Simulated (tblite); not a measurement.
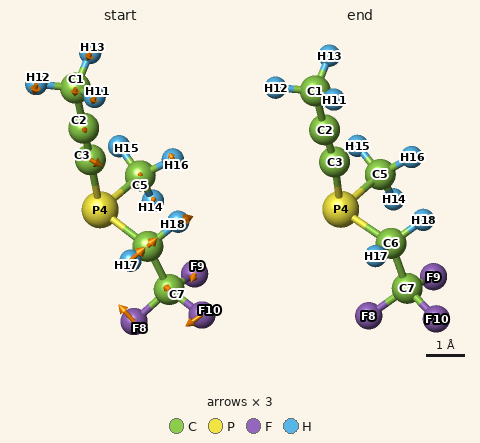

The structure of C6H8F3P before (left) and after (right) a relaxation, at one scale. The orange arrows give the displacements, 3 times their true length.

A ball-and-stick model, seen from a free direction.

These are results of GFN2-xTB geometry optimisation, gas phase (tblite 0.8.0), not measurements. 

Describe what moved and what it gained.

F8 moves most after the best rigid fit: 0.21 Å. Largest moves by element: F 0.21 Å, H 0.20 Å, C 0.13 Å, P 0.02 Å. Some distances before and after: C3–P4 1.843 → 1.766 Å, P4–C6 1.856 → 1.889 Å, C1–C2 1.476 → 1.444 Å, C2–C3 1.184 → 1.205 Å. Among the angles between lasting bonds that change: C2–C3–P4 178.8° → 172.5°, C3–P4–C6 99.3° → 94.4°, P4–C6–C7 114.9° → 110.0°. The energy falls by 4.80 kcal/mol in 67 geometry steps. The run took 0.66 s on 1 thread of Intel(R) Xeon(R) Platinum 8375C CPU @ 2.90GHz, with other jobs on the host.
